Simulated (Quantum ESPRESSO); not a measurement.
# Strain and the band edges of NaBeBr3 (invented, perovskite type)

What does a small strain do to the gap and valleys of NaBeBr3 (invented, perovskite type)? The cell was relaxed beforehand at this level; its volume lies 8.7 % over that of the starting entry.

Method: DFT PBE, scalar-relativistic, plane waves, GBRV ultrasoft pseudopotentials, in Quantum ESPRESSO 7.5.

## Step 1: Starting point

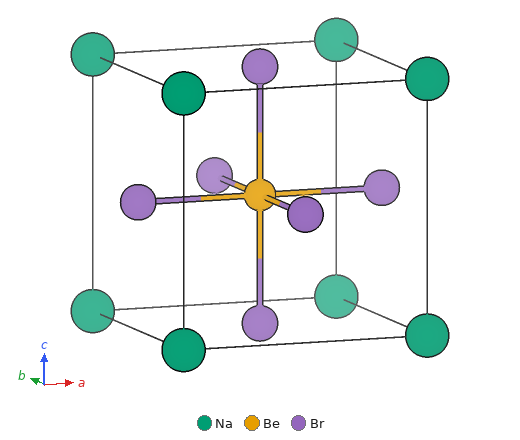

Start, viewed slightly off an axis; sodium teal, beryllium orange, bromine purple. Some periodic images of atoms are drawn too.

## Step 2: Ground state

The self-consistent density of the unstrained cell, on which its band runs build.

scf.in

```
&control
   calculation = 'scf'
   prefix = 'x'
   outdir = './tmp'
   pseudo_dir = './pseudo'
   tprnfor = .true.
   tstress = .true.
/
&system
   ibrav = 0
   nat = 5
   ntyp = 3
   ecutwfc = 45.0
   ecutrho = 270.0
   occupations = 'fixed'
   nbnd = 19
/
&electrons
   conv_thr = 1.0d-12
   mixing_beta = 0.7
   electron_maxstep = 100
/
ATOMIC_SPECIES
 Na     22.9898  Na.upf
 Be      9.0122  Be.upf
 Br     79.9040  Br.upf
CELL_PARAMETERS angstrom
     4.955744342    0.000000000    0.000000000
     0.000000000    4.955744342    0.000000000
     0.000000000    0.000000000    4.955744342
ATOMIC_POSITIONS crystal
 Na     0.000000000   0.000000000   0.000000000
 Be     0.500000000   0.500000000   0.500000000
 Br     0.500000000   0.500000000   0.000000000
 Br     0.500000000   0.000000000   0.500000000
 Br     0.000000000   0.500000000   0.500000000
K_POINTS automatic
 6 6 6 0 0 0
```

Run with:

```console
$ OMP_NUM_THREADS=1 mpirun -n 4 pw.x -nk 4 -in scf.in > scf.out
```

Log:

```text
Program PWSCF v.7.5

     This program is part of the open-source Quantum ESPRESSO suite
     for quantum simulation of materials; please cite
         "P. Giannozzi et al., J. Phys.:Condens. Matter 21 395502 (2009);
         "P. Giannozzi et al., J. Phys.:Condens. Matter 29 465901 (2017);
         "P. Giannozzi et al., J. Chem. Phys. 152 154105 (2020);
     in publications or presentations arising from this work. More details at

     Message from routine setup:
[...]
Total force =     0.000000     Total SCF correction =     0.000000

     Computing stress (Cartesian axis) and pressure

          total   stress  (Ry/bohr**3)                   (kbar)     P=        0.10
   0.00000070   0.00000000   0.00000000            0.10        0.00        0.00
   0.00000000   0.00000070   0.00000000            0.00        0.10        0.00
   0.00000000   0.00000000   0.00000070            0.00        0.00        0.10

     Writing all to output data dir ./tmp/x.save/ :
     XML data file, charge density, pseudopotentials, collected wavefunctions

   JOB DONE.
[key lines of the parts left out:]
!    total energy              =    -264.45117870 Ry
convergence has been achieved in  12 iterations
```

It took 9.2 s on 4 MPI ranks of Intel Xeon 6975P-C (Granite Rapids), shared host; peak memory 0.16 GiB; 36 s of CPU time.

This step gave:

| Property | Result |
| --- | --- |
| free energy | -3598.0416 eV |
| energy per atom | -719.6083 eV |
| volume per atom | 24.34 Å³ |
| pressure | 0.01 GPa |
| gap on the ground-state mesh | 0.9775 eV |

At this level the gap is 0.98 eV on the k-mesh of the self-consistent run, which can miss the band edges.

## Step 3: Curvature at the band edges

The curvature is taken from levels at small steps around each extremum, in 13 directions and at two step lengths.

bands.in

```
&control
  verbosity = 'high'
   calculation = 'bands'
   prefix = 'x'
   outdir = './tmp'
   pseudo_dir = './pseudo'
/
&system
  nbnd = 28
   ibrav = 0
   nat = 5
   ntyp = 3
   ecutwfc = 45.0
   ecutrho = 270.0
   occupations = 'fixed'
/
&electrons
  diago_full_acc = .true.
  diago_thr_init = 1.0d-9
   conv_thr = 1.0d-12
   mixing_beta = 0.7
   electron_maxstep = 100
/
ATOMIC_SPECIES
 Na     22.9898  Na.upf
 Be      9.0122  Be.upf
 Br     79.9040  Br.upf
CELL_PARAMETERS angstrom
     4.955744342    0.000000000    0.000000000
     0.000000000    4.955744342    0.000000000
     0.000000000    0.000000000    4.955744342
ATOMIC_POSITIONS crystal
 Na     0.000000000   0.000000000   0.000000000
 Be     0.500000000   0.500000000   0.500000000
 Br     0.500000000   0.500000000   0.000000000
 Br     0.500000000   0.000000000   0.500000000
 Br     0.000000000   0.500000000   0.500000000
K_POINTS crystal
 106
   0.000000000  0.000000000  0.000000000 1
   0.006309850  0.000000000  0.000000000 1
   0.000000000  0.006309850  0.000000000 1
   0.000000000  0.000000000  0.006309850 1
   0.004461737  0.004461737  0.000000000 1
   0.004461737 -0.004461737  0.000000000 1
   0.004461737  0.000000000  0.004461737 1
   0.004461737  0.000000000 -0.004461737 1
      [... 98 more points cut here ...]
```

Run with:

```console
$ OMP_NUM_THREADS=1 mpirun -n 4 pw.x -nk 4 -in bands.in > bands.out
```

Log:

```text
[banner, memory and clock lines left out]
Program PWSCF v.7.5

     Atomic positions and unit cell read from directory:
     ./tmp/x.save/

     Message from routine setup:
     using ibrav=0 with symmetry is DISCOURAGED, use correct ibrav instead

     G-vector sticks info

     bravais-lattice index     =            0
     lattice parameter (alat)  =       9.3650  a.u.
     unit-cell volume          =     821.3406 (a.u.)^3
     number of atoms/cell      =            5
     number of atomic types    =            3
     number of electrons       =        34.00
[...]
13.0262  13.0284  13.0284  13.8289

          k = 0.0000 0.0063 0.0000 (  4148 PWs)   bands (ev):

[...]
13.0262  13.0284  13.0284  13.8293

          k = 0.0000 0.0000 0.0063 (  4148 PWs)   bands (ev):

[...]
13.0262  13.0284  13.0284  13.8289

     [... levels at further points cut ...]
          k =-0.4636-0.5364-0.5364 (  4236 PWs)   bands (ev):

[...]
-3.0978   0.0003   0.0103   0.0103   2.2093   2.2093   3.2244   3.2244
     3.2415   6.9693   7.1355   7.2580   7.2580  11.6275  12.2457  12.4458
    12.4458  13.0765  13.0765  13.3187

     XML data file, pseudopotentials, collected wavefunctions
```

The job ended after 25 s (4 MPI ranks; peak memory 0.11 GiB).

This step gave:

```yaml
gap: 0.9775 eV
least_direct_gap_at_the_extrema: 1.732 eV
```

Principal masses from central differences at 0.008 and 0.03 1/Å; none where several bands meet, where no mass tensor could be fitted or where the gap at the point is too small for a parabola; 0.04 and 0.08 1/Å away from Γ, extrapolated to zero step, since the plane-wave count jumps with k. Band extrema:

```csv
band,point,k1,k2,k3,valleys in the zone,degeneracy,E - E_VBM (eV),direct gap there (eV),m1 (m_e),m2 (m_e),m3 (m_e),DOS mass of one valley (m_e),conductivity mass (m_e),non-parabolicity (1/eV)
conduction,Γ,0,0,0,1,1,0.9775,1.732,0.291,0.291,0.291,0.291,0.291,-
valence,R,0.5,0.5,0.5,1,3,0,3.666,-,-,-,-,-,-
```

The refined gap is 0.978 eV, within a few meV of the value on the ground-state mesh. The valence top is threefold here, which spin–orbit coupling would split.

## Step 4: Ground state of the strained cell: uniform, +1 %

Uniform scaling of the cell gives the volume potentials and the stiffness against it.

The cell differs from the one that the last finished run ended in (a 4.956 → 5.005 Å, b 4.956 → 5.005 Å, c 4.956 → 5.005 Å).

scf.in: that of step 2 with these lines changed.

```diff
@@ -18,3 +18,3 @@
 &electrons
-   conv_thr = 1.0d-12
+   conv_thr = 1.0d-10
    mixing_beta = 0.7
@@ -27,5 +27,5 @@
 CELL_PARAMETERS angstrom
-     4.955744342    0.000000000    0.000000000
-     0.000000000    4.955744342    0.000000000
-     0.000000000    0.000000000    4.955744342
+     5.005301785    0.000000000    0.000000000
+     0.000000000    5.005301785    0.000000000
+     0.000000000    0.000000000    5.005301785
 ATOMIC_POSITIONS crystal
@@ -37,2 +37,2 @@
 K_POINTS automatic
- 6 6 6 0 0 0
+ 4 4 4 0 0 0
```

Run with:

```console
$ OMP_NUM_THREADS=1 mpirun -n 4 pw.x -nk 4 -in scf.in > scf.out
```

Log:

```text
[banner, memory and clock lines left out]
Program PWSCF v.7.5

     Message from routine setup:
     using ibrav=0 with symmetry is DISCOURAGED, use correct ibrav instead

     G-vector sticks info

     bravais-lattice index     =            0
     lattice parameter (alat)  =       9.4586  a.u.
     unit-cell volume          =     846.2280 (a.u.)^3
     number of atoms/cell      =            5
     number of atomic types    =            3
     number of electrons       =        34.00
[...]
atom    5 type  3   force =     0.00000000    0.00000000    0.00000000

     Total force =     0.000000     Total SCF correction =     0.000000

     Computing stress (Cartesian axis) and pressure

          total   stress  (Ry/bohr**3)                   (kbar)     P=       -9.54
  -0.00006484   0.00000000   0.00000000           -9.54        0.00        0.00
   0.00000000  -0.00006484   0.00000000            0.00       -9.54        0.00
   0.00000000   0.00000000  -0.00006484            0.00        0.00       -9.54

     XML data file, charge density, pseudopotentials, collected wavefunctions
[key lines of the parts left out:]
!    total energy              =    -264.45028286 Ry
convergence has been achieved in  11 iterations
```

Elapsed: 7.5 s, on 4 MPI ranks; peak memory 0.16 GiB; 29 s of CPU time.

A gap read on the k-mesh alone can miss the band edges.

## Step 5: Strained cell: uniform, +1 %

The levels at the band extrema in this cell.

bands.in

```
&control
  verbosity = 'high'
   calculation = 'bands'
   prefix = 'x'
   outdir = './tmp'
   pseudo_dir = './pseudo'
/
&system
  nbnd = 26
   ibrav = 0
   nat = 5
   ntyp = 3
   ecutwfc = 45.0
   ecutrho = 270.0
   occupations = 'fixed'
/
&electrons
  diago_full_acc = .true.
  diago_thr_init = 1.0d-9
   conv_thr = 1.0d-10
   mixing_beta = 0.7
   electron_maxstep = 100
/
ATOMIC_SPECIES
 Na     22.9898  Na.upf
 Be      9.0122  Be.upf
 Br     79.9040  Br.upf
CELL_PARAMETERS angstrom
     5.005301785    0.000000000    0.000000000
     0.000000000    5.005301785    0.000000000
     0.000000000    0.000000000    5.005301785
ATOMIC_POSITIONS crystal
 Na     0.000000000   0.000000000   0.000000000
 Be     0.500000000   0.500000000   0.500000000
 Br     0.500000000   0.500000000   0.000000000
 Br     0.500000000   0.000000000   0.500000000
 Br     0.000000000   0.500000000   0.500000000
K_POINTS crystal
 2
   0.000000000  0.000000000  0.000000000 1
   0.500000000  0.500000000  0.500000000 1
```

Run with:

```console
$ OMP_NUM_THREADS=1 mpirun -n 4 pw.x -nk 4 -in bands.in > bands.out
```

Log:

```text
[banner, memory and clock lines left out]
Program PWSCF v.7.5

     Atomic positions and unit cell read from directory:
     ./tmp/x.save/

     Message from routine setup:
     using ibrav=0 with symmetry is DISCOURAGED, use correct ibrav instead

     Message from routine divide_et_impera:
     suboptimal parallelization: some nodes have no k-points

     G-vector sticks info

     bravais-lattice index     =            0
     lattice parameter (alat)  =       9.4586  a.u.
     unit-cell volume          =     846.2280 (a.u.)^3
     number of atoms/cell      =            5
[...]
k = 0.0000 0.0000 0.0000 (  4337 PWs)   bands (ev):

   -98.9516 -48.5367 -20.4394 -20.4394 -20.4394 -11.6302 -10.4133 -10.4133
    -1.2475  -1.2475  -1.2475   1.8991   1.8991   1.8991   2.2331   2.2331
     2.2331   3.8964   6.2215   9.8624   9.8624  10.1576  10.1576  10.1576
    12.5344  12.5344

          k = 0.5000 0.5000 0.5000 (  4272 PWs)   bands (ev):

   -98.9516 -48.5367 -20.4398 -20.4398 -20.4398 -10.8254 -10.8254 -10.8254
    -3.2331  -0.1575  -0.1575  -0.1575   1.9851   1.9851   2.9549   2.9549
     2.9549   6.6798   6.8405   6.8405   6.8405  11.1095  12.2195  12.2195
    12.2195  12.5304

     XML data file, pseudopotentials, collected wavefunctions
```

It took 2.2 s on 4 MPI ranks; peak memory 0.15 GiB; 7.9 s of CPU time.

From the highest filled level of the list; bands 1 to 17 are filled. Levels at the listed points:

| k1 | k2 | k3 | band 15 (eV) | band 16 (eV) | band 17 (eV) | band 18 (eV) | band 19 (eV) | band 20 (eV) |
| --- | --- | --- | --- | --- | --- | --- | --- | --- |
| 0 | 0 | 0 | -0.7218 | -0.7218 | -0.7218 | 0.9415 | 3.267 | 6.907 |
| 0.5 | 0.5 | 0.5 | 0 | 0 | 0 | 3.725 | 3.886 | 3.886 |

## Step 6: Ground state of the strained cell: uniform, -1 %

The opposite sign, so that central differences cancel the even orders.

The cell differs from the one that the last finished run ended in (a 5.005 → 4.906 Å, b 5.005 → 4.906 Å, c 5.005 → 4.906 Å).

scf.in: that of step 4 with these lines changed.

```diff
@@ -27,5 +27,5 @@
 CELL_PARAMETERS angstrom
-     5.005301785    0.000000000    0.000000000
-     0.000000000    5.005301785    0.000000000
-     0.000000000    0.000000000    5.005301785
+     4.906186899    0.000000000    0.000000000
+     0.000000000    4.906186899    0.000000000
+     0.000000000    0.000000000    4.906186899
 ATOMIC_POSITIONS crystal
```

Run with:

```console
$ OMP_NUM_THREADS=1 mpirun -n 4 pw.x -nk 4 -in scf.in > scf.out
```

Log:

```text
[banner, memory and clock lines left out]
Program PWSCF v.7.5

     Message from routine setup:
     using ibrav=0 with symmetry is DISCOURAGED, use correct ibrav instead

     G-vector sticks info

     bravais-lattice index     =            0
     lattice parameter (alat)  =       9.2713  a.u.
     unit-cell volume          =     796.9459 (a.u.)^3
     number of atoms/cell      =            5
     number of atomic types    =            3
     number of electrons       =        34.00
[...]
atom    5 type  3   force =     0.00000000    0.00000000    0.00000000

     Total force =     0.000000     Total SCF correction =     0.000000

     Computing stress (Cartesian axis) and pressure

          total   stress  (Ry/bohr**3)                   (kbar)     P=       11.31
   0.00007688   0.00000000   0.00000000           11.31        0.00        0.00
   0.00000000   0.00007688   0.00000000            0.00       11.31        0.00
   0.00000000   0.00000000   0.00007688            0.00        0.00       11.31

     XML data file, charge density, pseudopotentials, collected wavefunctions
[key lines of the parts left out:]
!    total energy              =    -264.45007362 Ry
convergence has been achieved in  10 iterations
```

The job ended after 6.6 s (4 MPI ranks; peak memory 0.15 GiB).

The run ends at a pressure of 1.13 GPa.

## Step 7: Strained cell: uniform, -1 %

bands.in: that of step 5 with these lines changed.

```diff
@@ -28,5 +28,5 @@
 CELL_PARAMETERS angstrom
-     5.005301785    0.000000000    0.000000000
-     0.000000000    5.005301785    0.000000000
-     0.000000000    0.000000000    5.005301785
+     4.906186899    0.000000000    0.000000000
+     0.000000000    4.906186899    0.000000000
+     0.000000000    0.000000000    4.906186899
 ATOMIC_POSITIONS crystal
```

Run with:

```console
$ OMP_NUM_THREADS=1 mpirun -n 4 pw.x -nk 4 -in bands.in > bands.out
```

Log:

```text
[banner, memory and clock lines left out]
Program PWSCF v.7.5

     Atomic positions and unit cell read from directory:
     ./tmp/x.save/

     Message from routine setup:
     using ibrav=0 with symmetry is DISCOURAGED, use correct ibrav instead

     Message from routine divide_et_impera:
     suboptimal parallelization: some nodes have no k-points

     G-vector sticks info

     bravais-lattice index     =            0
     lattice parameter (alat)  =       9.2713  a.u.
     unit-cell volume          =     796.9459 (a.u.)^3
     number of atoms/cell      =            5
[...]
k = 0.0000 0.0000 0.0000 (  3959 PWs)   bands (ev):

   -98.1898 -47.9151 -19.8193 -19.8193 -19.8193 -11.3264  -9.9156  -9.9156
    -0.9756  -0.9756  -0.9756   2.4078   2.4078   2.4078   2.7896   2.7896
     2.7896   4.5807   6.8949  10.3815  10.3815  10.6399  10.6399  10.6399
    13.5296  13.5296

          k = 0.5000 0.5000 0.5000 (  4032 PWs)   bands (ev):

   -98.1899 -47.9151 -19.8200 -19.8200 -19.8200 -10.3982 -10.3982 -10.3982
    -3.0183   0.1474   0.1474   0.1474   2.5595   2.5595   3.5789   3.5789
     3.5789   7.1793   7.4846   7.4846   7.4846  12.3180  12.9101  12.9101
    12.9101  13.4128

     XML data file, pseudopotentials, collected wavefunctions
```

Run time: 2.4 s. Hardware: 4 MPI ranks; peak memory 0.15 GiB.

From the highest filled level of the list; bands 1 to 17 are filled. Levels at the listed points:

| k1 | k2 | k3 | band 15 (eV) | band 16 (eV) | band 17 (eV) | band 18 (eV) | band 19 (eV) | band 20 (eV) |
| --- | --- | --- | --- | --- | --- | --- | --- | --- |
| 0 | 0 | 0 | -0.7893 | -0.7893 | -0.7893 | 1.002 | 3.316 | 6.803 |
| 0.5 | 0.5 | 0.5 | 0 | 0 | 0 | 3.6 | 3.906 | 3.906 |

## Step 8: Ground state of the strained cell: along z, +1 %

A stretch along z lowers the symmetry: it can split degenerate edges and shift valleys on the z axis against those on x and y.

The cell differs from the one that the last finished run ended in (a 4.906 → 4.956 Å, b 4.906 → 4.956 Å, c 4.906 → 5.005 Å).

scf.in: that of step 6 with these lines changed.

```diff
@@ -27,5 +27,5 @@
 CELL_PARAMETERS angstrom
-     4.906186899    0.000000000    0.000000000
-     0.000000000    4.906186899    0.000000000
-     0.000000000    0.000000000    4.906186899
+     4.955744342    0.000000000    0.000000000
+     0.000000000    4.955744342    0.000000000
+     0.000000000    0.000000000    5.005301785
 ATOMIC_POSITIONS crystal
```

Run with:

```console
$ OMP_NUM_THREADS=1 mpirun -n 4 pw.x -nk 4 -in scf.in > scf.out
```

Log:

```text
[banner, memory and clock lines left out]
Program PWSCF v.7.5

     Message from routine setup:
     using ibrav=0 with symmetry is DISCOURAGED, use correct ibrav instead

     G-vector sticks info

     bravais-lattice index     =            0
     lattice parameter (alat)  =       9.3650  a.u.
     unit-cell volume          =     829.5540 (a.u.)^3
     number of atoms/cell      =            5
     number of atomic types    =            3
     number of electrons       =        34.00
[...]
atom    5 type  3   force =     0.00000000    0.00000000    0.00000000

     Total force =     0.000000     Total SCF correction =     0.000000

     Computing stress (Cartesian axis) and pressure

          total   stress  (Ry/bohr**3)                   (kbar)     P=       -3.20
  -0.00001922   0.00000000   0.00000000           -2.83        0.00        0.00
   0.00000000  -0.00001922   0.00000000            0.00       -2.83        0.00
   0.00000000   0.00000000  -0.00002676            0.00        0.00       -3.94

     XML data file, charge density, pseudopotentials, collected wavefunctions
[key lines of the parts left out:]
!    total energy              =    -264.45095977 Ry
convergence has been achieved in   9 iterations
```

Run time: 7.9 s. Hardware: 4 MPI ranks; peak memory 0.16 GiB; 31 s of CPU time.

The run ends at a pressure of -0.32 GPa.

## Step 9: Strained cell: along z, +1 %

bands.in: that of step 7 with these lines changed.

```diff
@@ -28,5 +28,5 @@
 CELL_PARAMETERS angstrom
-     4.906186899    0.000000000    0.000000000
-     0.000000000    4.906186899    0.000000000
-     0.000000000    0.000000000    4.906186899
+     4.955744342    0.000000000    0.000000000
+     0.000000000    4.955744342    0.000000000
+     0.000000000    0.000000000    5.005301785
 ATOMIC_POSITIONS crystal
```

Run with:

```console
$ OMP_NUM_THREADS=1 mpirun -n 4 pw.x -nk 4 -in bands.in > bands.out
```

Log:

```text
[banner, memory and clock lines left out]
Program PWSCF v.7.5

     Atomic positions and unit cell read from directory:
     ./tmp/x.save/

     Message from routine setup:
     using ibrav=0 with symmetry is DISCOURAGED, use correct ibrav instead

     Message from routine divide_et_impera:
     suboptimal parallelization: some nodes have no k-points

     G-vector sticks info

     bravais-lattice index     =            0
     lattice parameter (alat)  =       9.3650  a.u.
     unit-cell volume          =     829.5540 (a.u.)^3
     number of atoms/cell      =            5
[...]
k = 0.0000 0.0000 0.0000 (  4197 PWs)   bands (ev):

   -98.7017 -48.3331 -20.2366 -20.2361 -20.2361 -11.5314 -10.2540 -10.2499
    -1.1699  -1.1699  -1.1398   2.0588   2.0663   2.0663   2.4062   2.4062
     2.4302   4.1229   6.4361  10.0219  10.0418  10.2997  10.2997  10.3463
    12.7086  12.9397

          k = 0.5000 0.5000 0.4950 (  4256 PWs)   bands (ev):

   -98.7018 -48.3331 -20.2371 -20.2366 -20.2366 -10.7008 -10.7008 -10.6583
    -3.1645  -0.0823  -0.0465  -0.0465   2.1636   2.1785   3.1444   3.1444
     3.1809   6.8434   6.9838   7.0837   7.0837  11.5057  12.4015  12.4015
    12.5250  12.8135

     XML data file, pseudopotentials, collected wavefunctions
```

Elapsed: 2.6 s, on 4 MPI ranks; peak memory 0.15 GiB; 9.5 s of CPU time.

From the highest filled level of the list; bands 1 to 17 are filled. Levels at the listed points:

```csv
k1,k2,k3,band 15 (eV),band 16 (eV),band 17 (eV),band 18 (eV),band 19 (eV),band 20 (eV)
0,0,0,-0.7747,-0.7747,-0.7507,0.942,3.255,6.841
0.5,0.5,0.5,-0.0365,-0.0365,0,3.663,3.803,3.903
```

[end of part 1 of 2]

[Launcher and loader lines and one remark on files are left out of these logs.]

[Logs are printed without paths, hosts, clocks, repeated set-up lines and the standing remarks that a program may print on its own settings, such as how far it seeks lower states.]

[Hosts, paths, dates, database ids (printed as entryN), source tags and the programs' standing remarks are cut or masked in the printed files.]
